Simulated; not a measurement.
## Electronic structure of H$_{4}$O$_{2}$Si···H$_{2}$ in real space

Input file:

```
crystal:
  periodic: [false, false, false]
  atoms:
    - { symbol: Si, position_ang: [0.0, 0.0, 0.0] }
    - { symbol: H, position_ang: [0.0, 0.0, 1.81] }
    - { symbol: H, position_ang: [1.3768, 0.0, -0.4862] }
    - { symbol: H, position_ang: [-0.6877, 1.1914, -0.4862] }
    - { symbol: O, position_ang: [-0.7913, -1.3709, -0.5594] }
    - { symbol: H, position_ang: [-1.2459, -1.8365, 0.2129] }
    - { symbol: O, position_ang: [1.0334, -1.5693, 0.6243] }
    - { symbol: H, position_ang: [0.4671, -2.4013, 0.5398] }
    - { symbol: H, position_ang: [0.5283, -0.8022, 1.7351] }
basis:
  gaussian: { orbitals: "6-31G*" }
hamiltonian:
  xc: pbe
  dispersion: d4
relax:
  f_tol: 0.15
  max_steps: 25
  restrain:
    - { distance: [0, 6], at: 1.68, k: 30.0 }
    - { distance: [8, 1], at: 0.66, k: 30.0 }
    - { distance: [0, 1], at: 2.66, k: 30.0 }
    - { distance: [8, 6], at: 2.21, k: 30.0 }
output:
  orbitals: {}
```

Launched as:

```sh
dft run input.yaml --threads 1 --pin off --max-ram 2048MiB --backend cpu --events-out ev --progress --plain --runs-dir out
```

The fields are those of the run's last geometry, not of the input's.

Not at a stationary point (largest force 1.6 eV/Å).

Theory: RKS PBE-D4/6-31G* in the program.

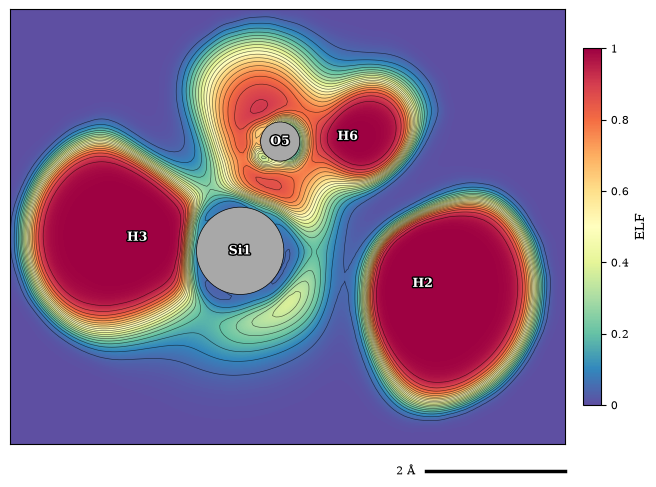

Figure 1. Electron localisation function on the plane of atoms Si1, O5 and H6. Grey discs cover the atomic cores.

> Read the bonding off the picture.

Atoms in the plane: Si, H and O. Si1···H2 (2.67 Å): the ELF dips to about 0.05 between them. Si–O (1.67 Å): the ELF peaks at about 0.85 between the atoms: a polar covalent bond. O–H (0.98 Å): the ELF climbs to about 1 towards the hydrogen, as it does in any bond to H; an ordinary covalent bond to hydrogen. Si–H (1.50 Å): the ELF climbs to about 1 towards the hydrogen. The ELF also peaks beside O5, away from the bonds: lone-pair regions.

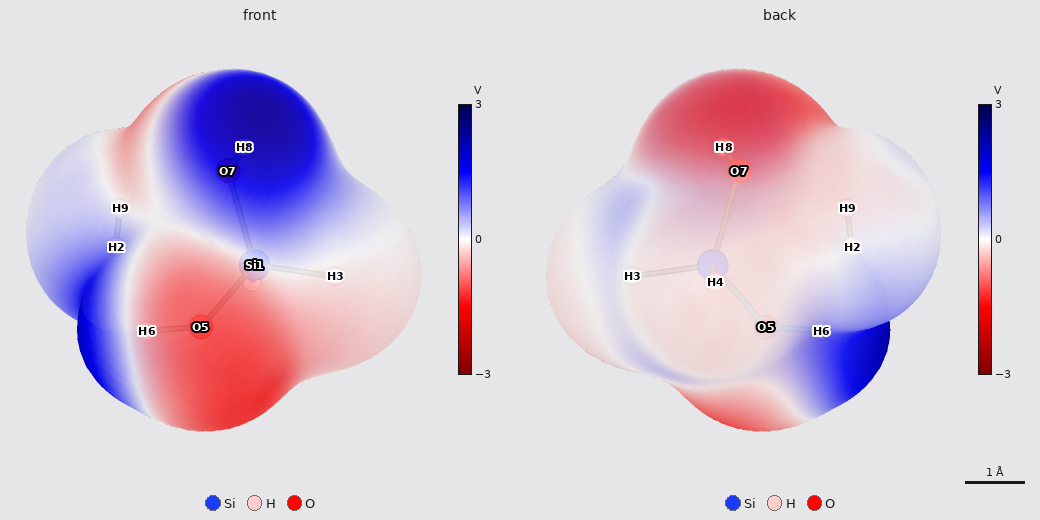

Figure 2. The electrostatic potential painted on the density surface at 0.001 e/bohr³, seen from the front and from behind; the colour scale runs from red (negative) to blue (positive).

> Describe the electrostatic potential map.

The most negative region (about −1.3 V, or −30 kcal/mol for a unit charge) lies over O5, the most positive (about +2.1 V, or +48 kcal/mol for a unit charge) over H6 and H8. O5 is a likely acceptor of a hydrogen bond.

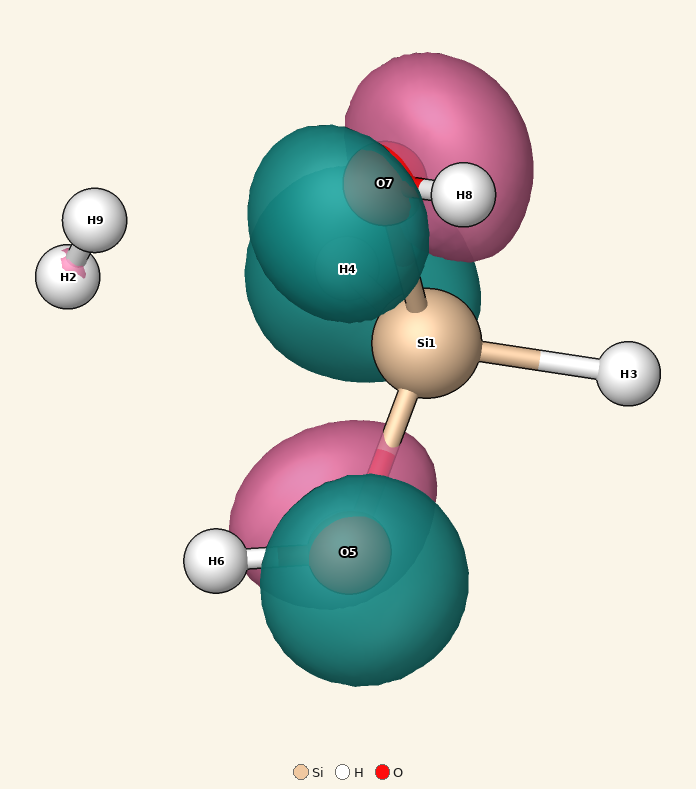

Figure 3. The HOMO−1 at ±0.15 Å⁻³ᐟ² (teal and pink are the two phases), seen at a tilt.

> What is the character of this orbital?

It lies mainly on O5 (about 35 %), O7 (about 30 %), Si1 (about 15 %) and H4 (about 15 %). Its energy is −7.31 eV.

Time and hardware: the PBE-D4/6-31G* relaxation behind this (9 atoms in its input) needed 32 s (wall time) on one thread of Arm Neoverse V2, with a peak memory of 0.11 GiB. The host was shared, and the program was a development build.
